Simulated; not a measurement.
# Gap against volume in wurtzite SiC, size series (252 atoms)

The cell holds 252 atoms: 126 Si and 126 C. Cell: a = 9.320 Å, b = 9.320 Å, c = 35.293 Å, α = 90.0°, β = 90.0°, γ = 120.0°. It derives from SiC (wurtzite), repeated 3×3×7. The starting structure: Wurtzite SiC (a = 3.076 Å, c = 5.048 Å), 3 x 3 x 7 conventional cells; ideal positions.

Calculated with an electronic-structure code: Kohn-Sham DFT, PBE, PAW (set soft_2), plane waves; cutoff 420 eV, Γ point, gaussian smearing of 0.025 eV. The relaxed cell was scaled evenly and the atoms were relaxed at each volume. The gap is that between the highest filled and the lowest empty Kohn-Sham level on the run's k-points.

| volume (Å³/atom) | gap (eV) |
| --- | --- |
| 9.4822 | 2.116 |
| 9.9036 | 2.205 |
| 10.220 | ? |
| 10.536 | 2.322 |
| 10.852 | 2.375 |
| 11.168 | 2.425 |

**Question.** Fit a straight line in ln V to the rows given and interpolate to the withheld row.

Worked fit:

A volume deformation potential makes the spacing linear in u = ln(V/V0), with V0 = 10.536 Å³ the relaxed volume; v is the spacing.

```
u = ln(V/V0)  v (eV)
   -0.105361  2.1159
  -0.0618749  2.2048
           0  2.3219
   0.0295592  2.3746
   0.0582699   2.425
```

With n = 5: mean u = -0.0158813, mean v = 2.28844, Σ(u − ū)² = 0.017937, Σ(u − ū)(v − v̄) = 0.033858. Slope b = 0.033858 / 0.017937 = 1.8876; intercept a = v̄ − b ū = 2.3184.

At the withheld volume u = -0.03046, and v = a + b u.

Prediction at 10.220: 2.261 eV. The run gave 2.265 eV, so the fit is low by 0.0040 eV (0.18 % of the value).

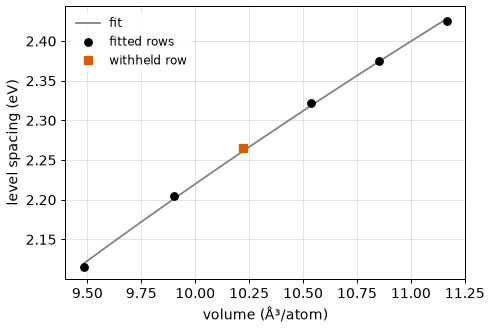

The fit, the rows that it rests on and the withheld row.

The slope, +1.89 eV, says that the spacing widens on expansion. Among the rows given, the largest miss of the fit is at 9.4822, by 0.0036 eV (1.2 % of the range of the table).

Limits: The table spans 16 % in volume, wide for a linear law. Semilocal functionals tend to put gaps under measured ones. Only the Γ point is sampled. The mesh needn't hold the band edges.

Wall times in the study that this comes from, which may hold more runs than are used here (PBE, SiC, 252 atoms, k-mesh 1×1×1, cutoff 420 eV), all on 8 threads of Arm Neoverse V1, shared host:

| run | runs | wall time |
| --- | --- | --- |
| SCF and DOS | 1 | 72 s |
| relaxation of atoms | 5 | 72 to 87 s each |

[Logs are printed without paths, hosts, clocks, repeated set-up lines and the standing remarks that a program may print on its own settings, such as how far it seeks lower states.]

[Hosts, paths, dates, database ids (printed as entryN), source tags and the programs' standing remarks are cut or masked in the printed files.]
